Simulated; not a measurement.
# HfO2 (model cell, started as CdI2 type): phonons and vibrational spectra, part 3 of 3

Aim: the vibrations of HfO2 (model cell, started as CdI2 type), their spectra, and whether the structure is stable.

DFT PBEsol, scalar-relativistic, plane waves, PAW.

So far. Step 4 (Relaxing to small forces for the phonons): The largest force component left is 0.65 meV/Å and the pressure is 0.006 GPa, within the tolerances set. The cell now holds 15.61 Å³/atom. Step 5 (Zone-centre response): Before it was imposed, the acoustic sum rule was missed by 8.1e-5 eV/Å² and the charge sum rule by 9.0e-5 e. Small misses are needed for a sound result but don't prove that mesh and cutoff are converged. The relaxed cell has a = 3.219, c = 5.219 Å (conventional setting).

The structure was built from a prototype and need not be the compound's stable phase.

## 6. Response at finite wavevector

Stability and thermal properties need the whole zone. Linear response on a 3×3×2 q mesh gives force constants as far as a supercell of that size would, and the tensors from the zone-centre run are typed in so that the long-range dipole term is interpolated apart.

The input, input.yaml:

```yaml
crystal:
  lattice:
    - [3.2190735056, 0.0, 0.0]
    - [-1.6095367528, 2.7877994325, 0.0]
    - [0.0, 0.0, 5.2193780117]
  atoms:
    - { symbol: Hf, position: [0.0, 0.0, 0.0] }
    - { symbol: O, position: [0.3333333333, 0.6666666667, 0.184901773] }
    - { symbol: O, position: [0.6666666667, 0.3333333333, 0.815098227] }
kpoints:
  mp_grid: { grid: [9, 9, 4] }
hamiltonian:
  xc: pbesol
scf:
  occupations: { method: fixed }
output:
  eigenvalues: true
phonons:
  method: dfpt
  qmesh: [3, 3, 2]
  temperatures: { t_max: 1000, t_step: 50 }
  qpath:
    path:
      - [[0.0, 0.0, 0.0], [0.5, 0.0, 0.0], [0.33333333, 0.33333333, 0.0], [0.0, 0.0, 0.0], [0.0, 0.0, 0.5], [0.5, 0.0, 0.5], [0.33333333, 0.33333333, 0.5], [0.0, 0.0, 0.5]]
      - [[0.5, 0.0, 0.5], [0.5, 0.0, 0.0]]
      - [[0.33333333, 0.33333333, 0.5], [0.33333333, 0.33333333, 0.0]]
    npoints: 10
  non_analytic_term:
    high_frequency_dielectric_tensor: [[4.4092, 0.0, 0.0], [0.0, 4.4092, 0.0], [0.0, 0.0, 2.2981]]
    born_effective_charges:
      - { species: Hf, tensor: [[6.1302, 0.0, 0.0], [0.0, 6.1302, 0.0], [0.0, 0.0, 2.0697]] }
      - { species: O, tensor: [[-3.0651, 0.0, 0.0], [0.0, -3.0651, 0.0], [0.0, 0.0, -1.0348]] }
      - { species: O, tensor: [[-3.0651, 0.0, 0.0], [0.0, -3.0651, 0.0], [0.0, 0.0, -1.0348]] }
    source: "zone-centre run at this cell"
```

Command:

```sh
$ dft run input.yaml --threads 4 --pin off --max-ram 7168MiB --backend cpu --events-out ev --progress --plain --runs-dir out
```

Numbers of over 12 decimals in the logs are rounded to 6 here.

The program printed:

```text
Warning: phonons: the dynamical matrix that this run interpolates holds no multipole term above the dipole-dipole one, and a site of this crystal is no centre of inversion, so its interpolated transverse optical and acoustic branches and sound speeds can stay off near Gamma, and the density of states and the thermodynamics with them. What a run solves at a wave vector of phonons.qpoints, Gamma apart, where the deck admits one, is free of this, and under fd what a larger phonons.supercell samples
[...]
Crystal: 3 atoms, lattice volume = 46.839 Å³
Basis set: ecut = 420 eV, 941 PW (Γ), exchange–correlation on 48×48×72 points (8 copies of the dense FFT grid, shifted against one another)
Bands: 23, of which v1, the nominal top of the filled ones, is band 19 counted from 1 (18 counted from 0)
Symmetry: 12 space group operations
k-points: 43 of 324
[...]
SCF iter   1: F=—  HF=-16724.486768 eV  |F-HF|=—  |Δ(HF+E_count)|=         —  Δρ=1.55e-2  dr2=9.85e-2  ethr=1.77e-3  ⟨swp⟩=4.3  Hψ=3404  notcnv=0  defer=77
[...]
SCF iter  11: F=-16724.462842 eV  HF=-16724.462842 eV  |F-HF|=3.64e-12  |Δ(HF+E_count)|=  4.73e-11  Δρ=3.63e-8  dr2=6.13e-13  ethr=1.00e-12  ⟨swp⟩=8.6  Hψ=5723  notcnv=0
SCF 1 converged in 11 iterations: F = -16724.462842 eV  dr2 = 6.13e-13
[...]
DFPT response loops at q = (0, 0, 0) (fractional): preconditioner auto → none (the input reference at scf.mixing.eps_inf says where Resta's filter doesn't serve); β = 0.50; Broyden in place of MSR1
[...]
SCF converged after 11 iterations
Free energy (F): -16724.462842 eV
[...]
Internal energy: -16724.462842 eV  (E = F + TS)
E sigma→0 (E₀):  -16724.462842 eV
Fermi energy:    7.933724 eV
[...]
--- Band table (eV; the first three rows and the last of 43) ---
  k-point 0: bands = [... 15 lower, 4.3700, 7.6144, 7.7312, 7.7312, 13.0966, 13.0966, 13.2059, 15.7550]
  k-point 1: bands = [... 15 lower, 4.5515, 7.3014, 7.7230, 7.7230, 13.0844, 13.0844, 13.5833, 15.8298]
  k-point 2: bands = [... 15 lower, 4.7723, 6.9599, 7.7146, 7.7146, 13.0723, 13.0723, 14.0235, 15.9969]
  k-point 42: bands = [... 15 lower, 4.9939, 6.8266, 6.8266, 7.2080, 13.2152, 14.4374, 14.4374, 18.3182]
--- Phonons (Γ-DFPT): 4 representative perturbations + reference (Σ response iterations 15) ---
  ASR residual: 1.144e-5 → 0.000e0 eV/Å²; symmetrization residual: 6.218e-7 eV/Å²
  ASR residual per site (eV/Å²): 1.14e-5 1.13e-5 1.13e-5
  Γ frequencies (cm⁻¹): 0.00 0.00 0.00 276.20 276.20 458.74 521.49 521.49 548.80
--- Phonons (arbitrary-q DFPT): 6 irreducible q on the 3×3×2 mesh ---
  q = [0.0000, 0.0000, 0.0000] (star 1, of the zone-centre solve; hermiticity 5.92e-8, symmetrization 2.08e-12): -0.00 -0.00 -0.00 276.20 276.20 458.74 521.49 521.49 548.80
  q = [0.0000, 0.0000, -0.5000] (star 1, 4 solved perturbations in 276 linear systems a pass and spin channel, the states on 95 of 324 k-point pairs; hermiticity 1.28e-5, symmetrization 2.32e-6): 2.50 2.50 11.54 277.06 277.06 521.25 521.25 531.96 548.42
  q = [0.0000, 0.3333, 0.0000] (star 6, 6 solved perturbations on 180 of 324 k-point pairs; hermiticity 3.22e-8, symmetrization 1.65e-12): 45.05 107.18 205.32 373.85 375.34 477.71 481.35 511.30 641.24
[...]
sum rule: each row above includes the acoustic sum rule's correction from the zone centre's row sums; it moved no ω² by more than (0.44 cm⁻¹)²
  mesh force constants: q→R imaginary residual 0.00e0; ASR residual 1.144e-5 → 0.000e0 eV/Å²; symmetrization residual 1.066e-14 eV/Å²
  interpolated dispersion: 94 rows × 9 modes
  density of states and harmonic sums: on the 24×24×12 q-mesh, interpolated from the force constants of a 3×3×2 supercell (with the dipole–dipole term of supplied tensors)
  largest difference from the sums on the solved wave vectors: F 5.65e-3 eV, S 2.03e-5 and C_V 1.40e-5 eV/K
  zero-point energy: 0.198405 eV/cell   skipped modes (ω ≤ 0): 3   left out of the sums: 4.82e-5 of the cell's modes: C_V's classical limit lies that fraction below 3 k_B per atom; for a crystal, a wire or a layer, F and S can be off by more, and a phonons.interpolated_qmesh denser along its periods is the remedy for the sampling
```

Run time: 1.8 min. Hardware: 4 threads of Arm Neoverse V1, shared host; peak memory 0.8 GiB; 6.9 min of CPU time.

This step gave:

* sum-rule residual before enforcement: 1.14e-5 eV/Å²
* lowest frequency on the path: 0 cm⁻¹
* highest frequency on the path or at a solved wavevector: 647.4 cm⁻¹
* mean frequency: 355.6 cm⁻¹
* Debye temperature (second moment): 747 K
* logarithmic mean frequency: 275.4 cm⁻¹
* lowest mode on the q mesh (acoustic modes at Γ apart): 2.5 cm⁻¹
* zero-point energy per atom: 66.14 meV
* heat capacity at 300 K: 19.02 J/(mol atoms K)
* vibrational entropy at 300 K: 21.37 J/(mol atoms K)
* edges of the widest gap between branches, on path and mesh: 223.7, 276.2 cm⁻¹

Frequencies (cm⁻¹) solved at each irreducible wavevector; negative means imaginary. Frequencies by wavevector, by row:

```
q in reciprocal lattice units  star  mode 1  mode 2  mode 3  mode 4  mode 5  mode 6  mode 7  mode 8  mode 9
                        0 0 0     1       0       0       0   276.2   276.2   458.7   521.5   521.5   548.8
                     0 0 -0.5     1     2.5     2.5    11.5   277.1   277.1   521.2   521.2     532   548.4
                   0 0.3333 0     6      45   107.2   205.3   373.9   375.3   477.7   481.4   511.3   641.2
                0 0.3333 -0.5     6    54.8     107   205.7   374.1   378.4   463.2   477.8   519.5     632
              0.3333 0.3333 0     2    44.6     207     207   346.3   412.4   412.4   503.7   503.7   631.1
           0.3333 0.3333 -0.5     2    58.8   206.7   206.7   352.2   403.1   403.1   509.1   509.1   628.9
```

Interpolated from a 3×3×2 q mesh, with the LO-TO term (at Γ the limit along the path; where Γ stands inside the path, tables give the limit on arrival). The phonon branches at the labelled points (cm⁻¹):

```csv
point,branch 1,branch 2,branch 3,branch 4,branch 5,branch 6,branch 7,branch 8,branch 9
Γ,0,0,0,276,459,522,522,549,637
M,17,123,219,372,419,438,456,496,647
K,45,207,207,346,412,412,504,504,631
Γ,0,0,0,276,459,522,522,549,637
A,2,2,12,277,277,521,521,532,548
L,42,124,217,356,420,445,457,493,647
H,59,207,207,352,403,403,509,509,629
A,2,2,12,277,277,521,521,532,548
jump to L,42,124,217,356,420,445,457,493,647
M,17,123,219,372,419,438,456,496,647
jump to H,59,207,207,352,403,403,509,509,629
K,45,207,207,346,412,412,504,504,631
```

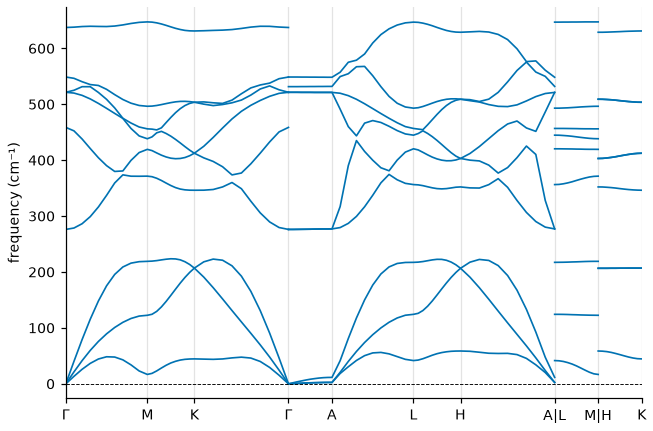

Phonon branches along the path.

The phonon density of states has structure finer than the step of the table below, so its rows give means over 50 cm⁻¹, whole bins alone (the curve runs from 2.5 to 648 cm⁻¹). Peaks (cm⁻¹: height): 47.5: 0.0632, 122.5: 0.0183, 222.5: 0.0512, 352.5: 0.0311, 402.5: 0.0369, 502.5: 0.0644, 632.5: 0.0576.

Tetrahedra on a 24×24×12 mesh, mean over bins of 5 cm-1. Interpolated from a 3×3×2 q mesh. Table of phonon density of states by wavenumber; means over each step:

```
wavenumber (cm⁻¹)  phonon density of states (1/cm⁻¹/cell)
               50                                  0.0223
              100                                 0.00937
              150                                  0.0102
              200                                  0.0158
              250                                 0.00133
              300                                 0.00363
              350                                  0.0170
              400                                  0.0195
              450                                  0.0186
              500                                  0.0342
              550                                 0.00733
              600                                 0.00418
```

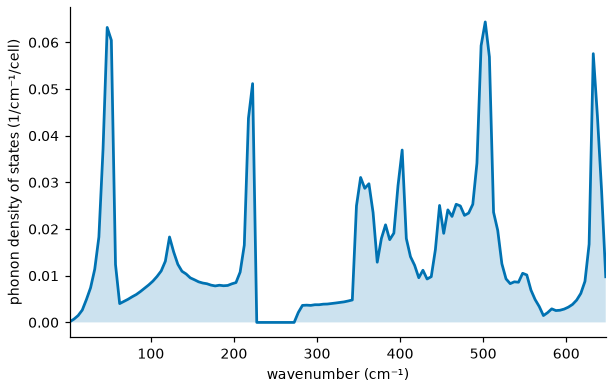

Phonon density of states against wavenumber.

The partial phonon density of states has structure finer than the step of the table below, so its rows give means over 25 cm⁻¹, whole bins alone (the curve runs from -10 to 677 cm⁻¹). Peaks (cm⁻¹: height): Hf 50.5: 0.0462, 123.9: 0.0155, 218.9: 0.0317; O 352.8: 0.0259, 400.3: 0.0287, 503.9: 0.0560, 633.5: 0.0402.

Phonopy on the run's constants, 21x21x11 mesh, Gaussian sigma 4.9 cm-1. Interpolated from a 3×3×2 q mesh. Table of partial phonon density of states by wavenumber; means over each step; values in 1/cm⁻¹/cell:

```csv
wavenumber (cm⁻¹),Hf,O
25,0.00739,8.7e-4
50,0.0321,0.00283
75,0.00564,5.0e-4
100,0.00836,4.8e-4
125,0.0132,4.8e-4
150,0.00899,4.6e-4
175,0.00739,5.6e-4
200,0.00968,0.00134
225,0.0164,0.00279
250,2.5e-5,4.6e-6
275,2.2e-4,0.00145
300,3.5e-4,0.00337
325,2.6e-4,0.00417
350,0.00193,0.0187
375,0.00208,0.0184
400,8.3e-4,0.0224
425,8.2e-4,0.0109
450,8.6e-4,0.0191
475,7.6e-4,0.0236
500,8.0e-4,0.0449
525,1.9e-4,0.0147
550,1.0e-4,0.00829
575,1.0e-4,0.00290
600,2.0e-4,0.00312
625,6.6e-4,0.0208
650,2.5e-4,0.0129
```

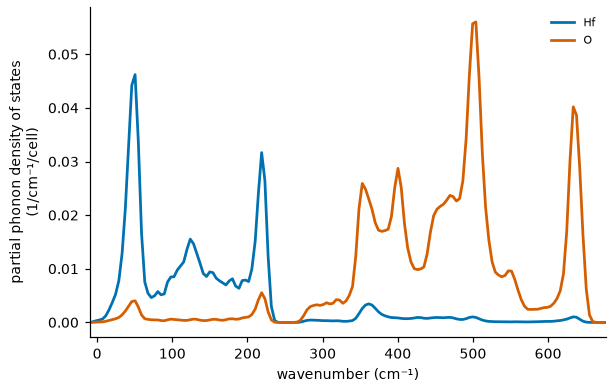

Partial phonon density of states against wavenumber.

Harmonic thermodynamic functions per atom, from the density of states. Interpolated from a 3×3×2 q mesh. Thermodynamic functions, by row:

```
T (K)  F_vib (meV/atom)  S (J/mol-atom/K)  C_V (J/mol-atom/K)
    0             66.14                 0                   0
   50             65.51             3.109               4.046
  100             62.89             6.968               7.532
  200             51.75              14.5               14.72
  300             33.08             21.37               19.02
  400              7.83             27.18               21.23
  500            -22.94             32.06               22.43
  600            -58.37             36.22               23.14
  700            -97.82             39.82                23.6
  800            -140.8             42.99                23.9
  900            -186.8             45.82               24.11
 1000            -235.7             48.37               24.27
```

Harmonic mean-square displacement, third of the trace. Interpolated from a 3×3×2 q mesh. Mean square displacements, by row:

```
T (K)  Hf1 U_eq (Å²)  O2 U_eq (Å²)  O3 U_eq (Å²)
    0        0.00118       0.00282       0.00282
  100        0.00545       0.00624       0.00624
  300        0.01579       0.01464       0.01464
  600        0.03146       0.02814       0.02814
```

Symmetry leaves 6 wavevectors to solve. The lowest mode among them, the acoustic zeros apart, lies at q = (0, 0, -0.5) and is real, 2.5 cm⁻¹.

## 7. Isotope substitution, element Hf, natural mass 178.486 amu

An isotope changes the mass and not the force constants, so no new electronic calculation is needed; the shifts show which modes move this element.

The same force constants with the mass of Hf changed from 178.486 to 173.940 u (phonopy, no LO-TO term). Both lists are sorted by frequency; levels can cross, so a row need not hold one and the same mode. Modes under 3 cm⁻¹ are left out. Isotope shifts, by row:

| q | rank | natural mass (cm⁻¹) | changed mass (cm⁻¹) |
| --- | --- | --- | --- |
| 0 0 0 | 4 | 276.2 | 276.7 |
| 0 0 0 | 5 | 276.2 | 276.7 |
| 0 0 0 | 6 | 458.7 | 459.6 |
| 0 0 0 | 7 | 521.5 | 521.5 |
| 0 0 0 | 8 | 521.5 | 521.5 |
| 0 0 0 | 9 | 548.8 | 548.8 |
| 0 0 -0.5 | 3 | 11.54 | 11.66 |
| 0 0 -0.5 | 4 | 277.1 | 277.6 |
| 0 0 -0.5 | 5 | 277.1 | 277.6 |
| 0 0 -0.5 | 6 | 521.2 | 521.2 |
| 0 0 -0.5 | 7 | 521.2 | 521.2 |
| 0 0 -0.5 | 8 | 532 | 533 |
| 0 0 -0.5 | 9 | 548.4 | 548.4 |
| 0 0.3333 0 | 1 | 45.05 | 45.58 |
| 0 0.3333 0 | 2 | 107.2 | 108.5 |
| 0 0.3333 0 | 3 | 205.3 | 207.6 |
| 0 0.3333 0 | 4 | 373.9 | 373.9 |
| 0 0.3333 0 | 5 | 375.3 | 376 |
| 0 0.3333 0 | 6 | 477.7 | 477.7 |
| 0 0.3333 0 | 7 | 481.4 | 481.7 |
| 0 0.3333 0 | 8 | 511.3 | 511.4 |
| 0 0.3333 0 | 9 | 641.2 | 641.5 |
| 0 0.3333 -0.5 | 1 | 54.8 | 55.44 |
| 0 0.3333 -0.5 | 2 | 107 | 108.3 |
| 0 0.3333 -0.5 | 3 | 205.7 | 207.9 |
| 0 0.3333 -0.5 | 4 | 374.1 | 374.2 |
| 0 0.3333 -0.5 | 5 | 378.4 | 379.1 |
| 0 0.3333 -0.5 | 6 | 463.2 | 463.6 |
| 0 0.3333 -0.5 | 7 | 477.8 | 477.8 |
| 0 0.3333 -0.5 | 8 | 519.5 | 519.6 |
| 0 0.3333 -0.5 | 9 | 632 | 632.2 |

A mode of this element alone would shift by +1.30 %. The highest zone-centre frequency without the field goes from 548.8 to 548.8 cm⁻¹ (+0.0 %). The product of the frequency ratios over all optical modes at Γ is 1.006; the product rule, (m/m′)^(3k/2) (M′/M)^(3/2) with k = 1 such atoms and M the mass of the cell, gives 1.006.

## 8. Another isotope, element O, natural mass 15.999 amu

The same for O, from 16.00 to 18.00 u.

A mode of this element alone would shift by -5.72 %. The highest zone-centre frequency without the field goes from 548.8 to 517.4 cm⁻¹ (-5.7 %). The product of the frequency ratios over all optical modes at Γ is 0.722; the product rule, (m/m′)^(3k/2) (M′/M)^(3/2) with k = 2 such atoms and M the mass of the cell, gives 0.722.

## 9. Results

```yaml
space_group_after_relaxation_within_0p01_a: P-3m1
volume_per_atom: 15.6 Å³
gap_on_the_k_mesh: 4.79 eV
highest_optical_mode_at_the_zone_centre_no_lo_to_term: 549 cm⁻¹
top_of_the_zone_centre_spectrum_with_the_field: 637 cm⁻¹
lowest_optical_zone_centre_mode: 276 cm⁻¹
mean_high_frequency_dielectric_constant: 3.71
mean_static_dielectric_constant: 16.7
largest_born_charge_third_of_the_trace: 4.78 e
lowest_mode_on_the_q_mesh_acoustic_modes_at_gamma_apart: 2.5 cm⁻¹
highest_frequency_on_the_path_or_at_a_solved_wavevector: 647 cm⁻¹
zero_point_energy_per_atom: 66.1 meV
heat_capacity_at_300_k: 19.0 J/(mol atoms K)
vibrational_entropy_at_300_k: 21.4 J/(mol atoms K)
debye_temperature_second_moment: 747 K
imaginary_modes_on_the_3x3x2_q_mesh: none
```

**Reading.** The structure is a minimum as far as tested: no mode is imaginary at the 6 irreducible wavevectors of the 3×3×2 mesh, and the softest away from the acoustic zeros lies at 2 cm⁻¹. Without the field, the optical modes at Γ span 276 to 549 cm⁻¹. The highest mode in this list at Γ, 548.8 cm⁻¹, is mostly motion of O (100 % of the kinetic energy). With the macroscopic field of the longitudinal modes the top of the zone-centre spectrum lies at 637 cm⁻¹, against 549 cm⁻¹ without it. Lattice motion raises the mean dielectric constant from 3.706 to 16.68. The strongest infrared line is at 276 cm⁻¹. Averaged over orientations, the strongest Raman line at 532 nm and 300 K is at 522 cm⁻¹. On the path and the mesh, the widest gap between branches runs from 224 to 276 cm⁻¹. The program warns that the interpolation holds no quadrupole term, so branches close to Γ can be off in this crystal. Spin-orbit coupling is left out, which can matter for the heavy elements here. The starting cell was built on a prototype and not taken from a measurement, so the phase need not exist. These are harmonic frequencies at zero temperature: anharmonic shifts, linewidths and thermal expansion are left out.

[Logs are printed without paths, hosts, clocks, repeated set-up lines and the standing remarks that a program may print on its own settings, such as how far it seeks lower states.]

[Hosts, paths, dates, database ids (printed as entryN), source tags and the programs' standing remarks are cut or masked in the printed files.]
